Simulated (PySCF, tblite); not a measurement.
# C₈H₅F₃O: changes of charge, part 3 of 3

tblite 0.8.0 and PySCF 2.14.0. Atoms count from 0. The steps go on from the part before.

## Step 17: Optimising the geometry at PBE0-D3(BJ)/ma-def2-SVP

This step treats C₈H₅F₃O− (doublet), labelled `[O-][C](c1ccccc1)C(F)(F)F` (the label fixes atoms and charge, not where charge and spin sit).

The job: settings as JSON, then the geometry in Å.

```
{"job": {"xc": "PBE0", "basis": "ma-def2-SVP", "d3": "d3bj", "grid": 1, "kind": "geom"}, "charge": -1, "multiplicity": 2}
O      1.775133    -0.840134     1.994507
C      1.472269    -0.272588     0.904567
C      0.176440    -0.163655     0.344924
C     -0.919887    -0.735824     1.049403
C     -2.196928    -0.667505     0.564443
C     -2.466717    -0.030919    -0.649189
C     -1.408641     0.537424    -1.356179
C     -0.121320     0.481793    -0.884927
C      2.630195     0.350640     0.131389
F      2.822148    -0.151385    -1.126881
F      3.815467     0.186455     0.744137
F      2.530720     1.700784    -0.068340
H     -0.700831    -1.227270     1.985983
H     -3.013448    -1.111705     1.124098
H     -3.477207     0.020755    -1.033521
H     -1.609309     1.034218    -2.299503
H      0.667450     0.937227    -1.465001
```

The log of the run:

```text
step   0  E = -681.46876651  max force = 0.020594
step   1  E = -681.47061557  max force = 0.005684
step   2  E = -681.47027330  max force = 0.007368
step   3  E = -681.47096374  max force = 0.002414
step   4  E = -681.47098440  max force = 0.001051
step   5  E = -681.47100141  max force = 0.000484
step   6  E = -681.47099748  max force = 0.000289
step   7  E = -681.47099802  max force = 0.000092
optimisation converged
```

Wall time 6 min (1 thread of Intel Xeon Platinum 8488C, shared host); peak memory 1.7 GiB.

Along the way: (the energy doesn't fall at every step)

```tsv
step	energy from step 0 (eV)	largest force component (eV/Å)
0	0.0000	1.0590
1	-0.0503	0.2923
2	-0.0410	0.3789
3	-0.0598	0.1241
4	-0.0604	0.0540
5	-0.0608	0.0249
6	-0.0607	0.0149
7	-0.0607	0.0047
```

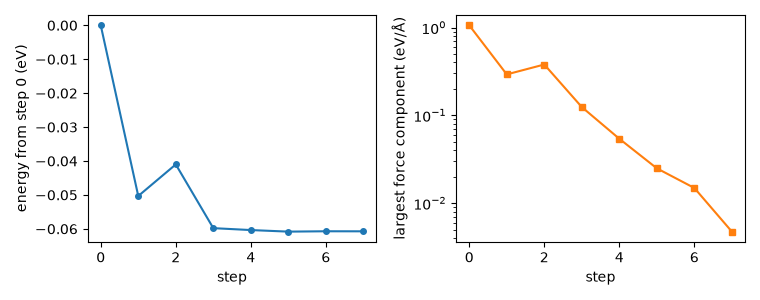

Energy and force, step by step.

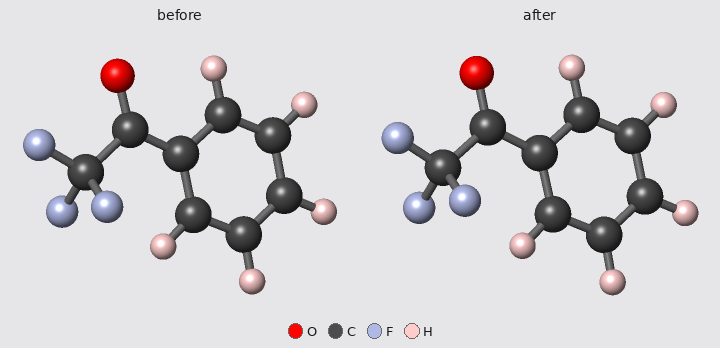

Before and after, at one scale.

Distances of close pairs at the start and the end, largest changes first:

```tsv
bond	before (Å)	after (Å)	change (Å)
C1–C2	1.416	1.437	+0.021
C3–C4	1.368	1.385	+0.017
C6–C7	1.372	1.386	+0.014
C3–H12	1.080	1.092	+0.012
C5–C6	1.394	1.406	+0.012
C7–H16	1.080	1.091	+0.012
C5–H14	1.082	1.093	+0.011
C4–H13	1.085	1.096	+0.011
```

The next job starts from the end point, and lists it.

```tsv
at the end point	value
point group (found at 0.08 Å tolerance)	Cs
rotational constants (GHz, main isotopes)	2.008, 0.615, 0.513
⟨S²⟩	0.769
```

## Step 18: Single point (C8H5F3O): wB97X-D3(BJ)/ma-def2-SVP

Geometry: PBE0-D3(BJ)/ma-def2-SVP, that of another charge or spin state.

The job: settings as JSON, then the geometry in Å.

```
{"job": {"kind": "sp", "xc": "wB97X", "basis": "ma-def2-SVP", "d3": "d3bj", "grid": 2}, "charge": 0, "multiplicity": 1}
O      1.727417    -0.960854     1.965464
C      1.487635    -0.326685     0.900127
C      0.180756    -0.169546     0.323810
C     -0.925638    -0.760662     1.006014
C     -2.217212    -0.661265     0.516503
C     -2.491859     0.028931    -0.676785
C     -1.415648     0.619187    -1.362202
C     -0.117287     0.529059    -0.884521
C      2.671280     0.305574     0.187187
F      2.874708    -0.167863    -1.077934
F      3.817836     0.105600     0.840249
F      2.563171     1.656330     0.025954
H     -0.708139    -1.296074     1.933115
H     -3.036853    -1.129784     1.072612
H     -3.512246     0.104775    -1.061818
H     -1.599831     1.163209    -2.294861
H      0.685975     1.002980    -1.451566
```

The log of the run:

```text
coarse grid: 16136 points
cycle   1  E = -681.8575115656  dE =  2.561e+00  |g| = 1.260e+00  |ddm| = 1.027e+01
cycle   2  E = -681.5603114036  dE =  2.972e-01  |g| = 1.879e+00  |ddm| = 9.846e+00
cycle   3  E = -682.1851168447  dE = -6.248e-01  |g| = 1.879e-01  |ddm| = 6.256e+00
cycle   4  E = -682.1907425166  dE = -5.626e-03  |g| = 1.008e-01  |ddm| = 5.731e-01
cycle   5  E = -682.1926569743  dE = -1.914e-03  |g| = 1.460e-02  |ddm| = 3.044e-01
cycle   6  E = -682.1927324812  dE = -7.551e-05  |g| = 5.768e-03  |ddm| = 7.858e-02
cycle   7  E = -682.1927486620  dE = -1.618e-05  |g| = 2.080e-03  |ddm| = 4.878e-02
cycle   8  E = -682.1927512723  dE = -2.610e-06  |g| = 9.985e-04  |ddm| = 1.842e-02
final grid: 162544 points
cycle   9  E = -682.2965950588  dE = -3.490e-05  |g| = 6.875e-03  |ddm| = 1.585e-01
cycle  10  E = -682.2965897751  dE =  5.284e-06  |g| = 8.912e-03  |ddm| = 3.160e-02
cycle  11  E = -682.2966038960  dE = -1.412e-05  |g| = 8.902e-04  |ddm| = 1.696e-02
cycle  12  E = -682.2966040324  dE = -1.363e-07  |g| = 3.454e-04  |ddm| = 3.378e-03
cycle  13  E = -682.2966040614  dE = -2.902e-08  |g| = 7.428e-05  |ddm| = 1.557e-03
cycle  14  E = -682.2966040635  dE = -2.072e-09  |g| = 2.265e-05  |ddm| = 3.477e-04
converged SCF energy = -682.2966040635
```

It took 27 s on 1 thread of Intel Xeon Platinum 8488C, shared host; peak memory 1.4 GiB.

## Step 19: Single point (C8H5F3O− (doublet), [O-][C](c1ccccc1)C(F)(F)F): wB97X-D3(BJ)/ma-def2-SVP

Geometry: PBE0-D3(BJ)/ma-def2-SVP.

Settings changed since step 18:

```diff
@@ -1,2 +1,2 @@
-{"job": {"kind": "sp", "xc": "wB97X", "basis": "ma-def2-SVP", "d3": "d3bj", "grid": 2}, "charge": 0, "multiplicity": 1}
+{"job": {"kind": "sp", "xc": "wB97X", "basis": "ma-def2-SVP", "d3": "d3bj", "grid": 2}, "charge": -1, "multiplicity": 2}
 O      1.727417    -0.960854     1.965464
```

The log of the run:

```text
final grid: 162544 points
cycle   1  E = -682.3291367705  dE = -1.740e-02  |g| = 1.833e-01  |ddm| = 1.958e+00
cycle   2  E = -682.3326112556  dE = -3.474e-03  |g| = 1.741e-01  |ddm| = 1.159e+00
cycle   3  E = -682.3461013740  dE = -1.349e-02  |g| = 2.451e-02  |ddm| = 5.082e-01
cycle   4  E = -682.3465205606  dE = -4.192e-04  |g| = 9.422e-03  |ddm| = 6.261e-02
cycle   5  E = -682.3467788320  dE = -2.583e-04  |g| = 7.303e-03  |ddm| = 8.257e-02
cycle   6  E = -682.3468807501  dE = -1.019e-04  |g| = 2.802e-03  |ddm| = 3.931e-02
cycle   7  E = -682.3469128233  dE = -3.207e-05  |g| = 1.562e-03  |ddm| = 2.885e-02
cycle   8  E = -682.3469199963  dE = -7.173e-06  |g| = 7.065e-04  |ddm| = 1.317e-02
cycle   9  E = -682.3469216692  dE = -1.673e-06  |g| = 3.543e-04  |ddm| = 6.355e-03
cycle  10  E = -682.3469221502  dE = -4.811e-07  |g| = 2.348e-04  |ddm| = 2.923e-03
cycle  11  E = -682.3469224228  dE = -2.725e-07  |g| = 1.343e-04  |ddm| = 2.261e-03
cycle  12  E = -682.3469224872  dE = -6.449e-08  |g| = 7.190e-05  |ddm| = 9.612e-04
cycle  13  E = -682.3469225118  dE = -2.452e-08  |g| = 3.617e-05  |ddm| = 7.391e-04
cycle  14  E = -682.3469225163  dE = -4.552e-09  |g| = 2.333e-05  |ddm| = 3.524e-04
converged SCF energy = -682.3469225163
```

Wall time 58 s (1 thread of Intel Xeon Platinum 8488C, shared host); peak memory 1.5 GiB.

## Step 20: Single point (C₈H₅F₃O− (doublet), [O-][C](c1ccccc1)C(F)(F)F): wB97X-D3(BJ)/ma-def2-SVP in acetonitrile

Geometry: PBE0-D3(BJ)/ma-def2-SVP.

Settings changed since step 19:

```diff
@@ -1,2 +1,2 @@
-{"job": {"kind": "sp", "xc": "wB97X", "basis": "ma-def2-SVP", "d3": "d3bj", "grid": 2}, "charge": -1, "multiplicity": 2}
+{"job": {"kind": "sp", "xc": "wB97X", "basis": "ma-def2-SVP", "d3": "d3bj", "grid": 2, "solvent": "acetonitrile"}, "charge": -1, "multiplicity": 2}
 O      1.727417    -0.960854     1.965464
```

The log of the run:

```text
final grid: 162544 points
cycle   1  E = -682.4273245028  dE = -3.101e-03  |g| = 2.808e-02  |ddm| = 1.294e+00
cycle   2  E = -682.4278539270  dE = -5.294e-04  |g| = 2.246e-02  |ddm| = 2.805e-01
cycle   3  E = -682.4281500495  dE = -2.961e-04  |g| = 8.066e-03  |ddm| = 6.752e-02
cycle   4  E = -682.4282834893  dE = -1.334e-04  |g| = 4.354e-03  |ddm| = 6.062e-02
cycle   5  E = -682.4283415819  dE = -5.809e-05  |g| = 2.351e-03  |ddm| = 3.965e-02
cycle   6  E = -682.4283598711  dE = -1.829e-05  |g| = 1.129e-03  |ddm| = 2.654e-02
cycle   7  E = -682.4283646358  dE = -4.765e-06  |g| = 3.122e-04  |ddm| = 1.755e-02
cycle   8  E = -682.4283648552  dE = -2.195e-07  |g| = 1.503e-04  |ddm| = 2.193e-03
cycle   9  E = -682.4283649046  dE = -4.934e-08  |g| = 7.396e-05  |ddm| = 1.368e-03
cycle  10  E = -682.4283649207  dE = -1.615e-08  |g| = 3.927e-05  |ddm| = 5.182e-04
cycle  11  E = -682.4283649251  dE = -4.366e-09  |g| = 2.251e-05  |ddm| = 2.174e-04
converged SCF energy = -682.4283649251
```

Wall time 47 s (1 thread of Intel Xeon Platinum 8488C, shared host); peak memory 1.5 GiB.

## Step 21: Changes of charge: wB97X-D3(BJ)/ma-def2-SVP

This step combines the energies above: geometries from PBE0-D3(BJ)/ma-def2-SVP, zero-point and thermal terms from GFN2-xTB.

The job: settings as JSON, then the geometry in Å.

```
{"job": {"kind": "rx", "dirs": [1, -1], "geom": {"xc": "PBE0", "basis": "ma-def2-SVP", "d3": "d3bj", "grid": 1}, "level": {"xc": "wB97X", "basis": "ma-def2-SVP", "d3": "d3bj", "solvents": ["acetonitrile"]}}, "charge": 0, "multiplicity": 1}
O      1.741894    -0.811615     1.949886
C      1.504259    -0.263960     0.903799
C      0.148049    -0.155036     0.319390
C     -0.902855    -0.731540     1.050055
C     -2.204446    -0.674675     0.570333
C     -2.468741    -0.039876    -0.645886
C     -1.430739     0.536958    -1.376948
C     -0.123968     0.483241    -0.900110
C      2.699523     0.365549     0.132007
F      2.814705    -0.169261    -1.090618
F      3.831181     0.167700     0.778592
F      2.523678     1.685495    -0.014911
H     -0.669543    -1.221559     1.997621
H     -3.017972    -1.124916     1.143302
H     -3.492221     0.005084    -1.025890
H     -1.638978     1.033144    -2.327108
H      0.675703     0.939517    -1.483785
```

Output (the driver's rows laid out field by field):

```text
ionisation and electron attachment, wB97X-D3(BJ)/ma-def2-SVP // PBE0-D3(BJ)/ma-def2-SVP

row 1
  change                  oxidation
  charge                  1
  multiplicity            2
  vertical_ev             10.0337
  vertical_s2             0.772
  formula                 C8H5F3O
  smiles                  O=C([C]1C=CC=C[CH+]1)C(F)(F)F
  kept                    yes
  pieces                  1
  point_group             C1
  adiabatic_electronic_ev 9.8087
  adiabatic_ev            9.7041
  free_energy_ev          9.6824
  s2                      0.772
  bonds_moved             6 7 1.392 1.432; 3 4 1.388 1.426; 2 7 1.403 1.374; 2 3 1.404 1.432
  spin_on                 6 C 0.462; 3 C 0.445
  charge_moved            6 C 0.196; 3 C 0.176
  vertical_back_ev        9.6194
  relaxation_parent_ev    0.1893
  relaxation_ion_ev       0.225
  reorganisation_ev       0.4143
  solution                solvent acetonitrile, absolute_potential_v 7.3292, solvation_parent_kj -21.03, solvation_ion_kj -248.07

row 2
  change                  reduction
  charge                  -1
  multiplicity            2
  vertical_ev             0.7532
  vertical_s2             0.78
  formula                 C8H5F3O
  smiles                  [O-][C](c1ccccc1)C(F)(F)F
  kept                    yes
  pieces                  1
  point_group             Cs
  adiabatic_electronic_ev 1.0825
  adiabatic_ev            1.1565
  free_energy_ev          1.1684
  s2                      0.786
  bonds_moved             0 1 1.204 1.263; 1 2 1.481 1.437; 1 8 1.556 1.52; 8 9 1.339 1.366
  spin_on                 0 O 0.333; 1 C 0.274; 5 C 0.24; 3 C 0.182
  charge_moved            0 O -0.226; 1 C -0.207; 5 C -0.119
  vertical_back_ev        1.3692
  relaxation_parent_ev    0.2867
  relaxation_ion_ev       0.3294
  reorganisation_ev       0.6161
  solution                solvent acetonitrile, absolute_potential_v 3.1667, solvation_parent_kj -21.03, solvation_ion_kj -213.83
```

Run time: 33 min. Hardware: 1 thread of Intel Xeon Platinum 8488C, shared host; peak memory 1.5 GiB.

Energy taken up on oxidation, or given off on reduction (eV; adiabatic with zero-point energy):

```tsv
change	product	vertical	adiabatic	free energy	reorganisation	⟨S²⟩
oxidation (multiplicity 2)	O=C([C]1C=CC=C[CH+]1)C(F)(F)F	10.03	9.70	9.68	0.41	0.77
reduction (multiplicity 2)	[O-][C](c1ccccc1)C(F)(F)F	0.75	1.16	1.17	0.62	0.79
```

On oxidation to multiplicity 2 charge changes most on C6 (+0.20 e), C3 (+0.18 e); the spin sits on C6 (0.46), C3 (0.45); the bond C6–C7 goes from 1.392 to 1.432 Å; the absolute potential is 7.33 V in acetonitrile.

On reduction to multiplicity 2 charge changes most on O0 (-0.23 e), C1 (-0.21 e), C5 (-0.12 e); the spin sits on O0 (0.33), C1 (0.27), C5 (0.24); the bond O0–C1 goes from 1.204 to 1.263 Å; the absolute potential is 3.17 V in acetonitrile.

## Step 22: Results

The summary covers parts 1 to 3.

| quantity | value |
| --- | --- |
| strongest single infrared mode (GFN2-xTB) | 1742 cm⁻¹, 398 km/mol |
| zero-point energy (GFN2-xTB) | 69.1 kcal/mol |
| point group | Cs |
| rotational constants (main isotopes) | 2.05, 0.62, 0.52 GHz |
| ionisation energy (wB97X-D3(BJ)/ma-def2-SVP) | vertical 10.03 eV, adiabatic 9.70 eV |
| electron affinity (wB97X-D3(BJ)/ma-def2-SVP) | vertical 0.75 eV, adiabatic 1.16 eV |

What this shows: No mode is imaginary among the 45: a minimum at this level. The strongest single mode, at 1742 cm⁻¹, moves mainly C1 and O0. GFN2-xTB is a fitted tight-binding method: band positions and strengths are rough. Its intensities can rank the bands wrongly. Relaxing lowered the energy by 0.052 eV in 8 steps; the close pair that moved most is C1–C2, from 1.463 to 1.481 Å (PBE0/ma-def2-SVP). No frequency check was run at this level, so the end point may be a saddle. At wB97X-D3(BJ)/ma-def2-SVP, relaxation with the zero-point term after oxidation moves the energy taken up from 10.03 eV (vertical) to 9.70 eV (adiabatic, with zero-point energy). At wB97X-D3(BJ)/ma-def2-SVP, relaxation with the zero-point term after reduction moves the energy given off from 0.75 eV (vertical) to 1.16 eV (adiabatic, with zero-point energy).
